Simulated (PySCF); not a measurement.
System: C₄H₇BNP, SMILES PBn1cccc1.

Vertical TDDFT excitations, PBE0/def2-SVPD, PySCF, at a GFN2-xTB geometry (no frequency check), gas phase.

Q: Where does it absorb, and how strongly?

A: The lowest singlet lies at 4.17 eV (297 nm, f = 0.003); the brightest of the first 8 is S2 at 4.91 eV (252 nm), f = 0.195, mainly HOMO−1 → LUMO (94 %). No singlet lies below 3.1 eV (beyond 400 nm), so at this level no vertical transition falls in the visible.


```
state  E (eV)  λ (nm)      f          main character
   S1    4.17     297  0.003      HOMO → LUMO (99 %)
   S2    4.91     252  0.195    HOMO−1 → LUMO (94 %)
   S3    5.77     215  0.137    HOMO−2 → LUMO (85 %)
   S4    6.11     203  0.005    HOMO → LUMO+1 (95 %)
   S5    6.53     190  0.062    HOMO → LUMO+2 (87 %)
   S6    6.67     186  0.021  HOMO−1 → LUMO+1 (56 %)
   S7    6.73     184  0.020    HOMO−3 → LUMO (50 %)
   S8    6.84     181  0.073    HOMO → LUMO+3 (48 %)
```

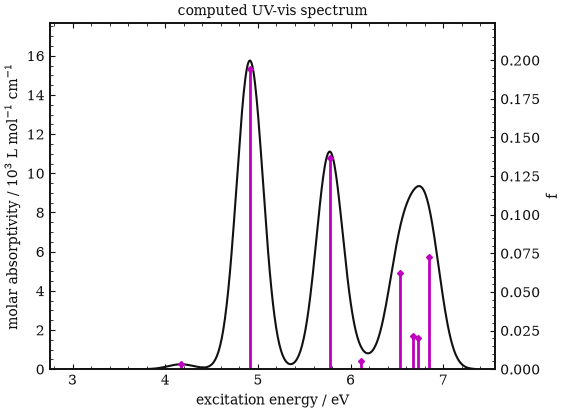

The lowest 8 singlet states are shown; each is broadened by a Gaussian of 1/e half-width 0.20 eV. Sticks give oscillator strengths (right axis).

Known limits of this run: states above the negative HOMO energy depend on the basis; the tight-binding geometry is rougher than a DFT one and adds to the error; one conformer of a flexible molecule; core orbitals are frozen in the response.

Run time: the TDDFT PBE0/def2-SVPD run behind this (14 atoms in its input) needed 56 s of wall time on one thread of Arm Neoverse N1, with a peak memory of 0.81 GiB. The host was shared, so the time is rough.
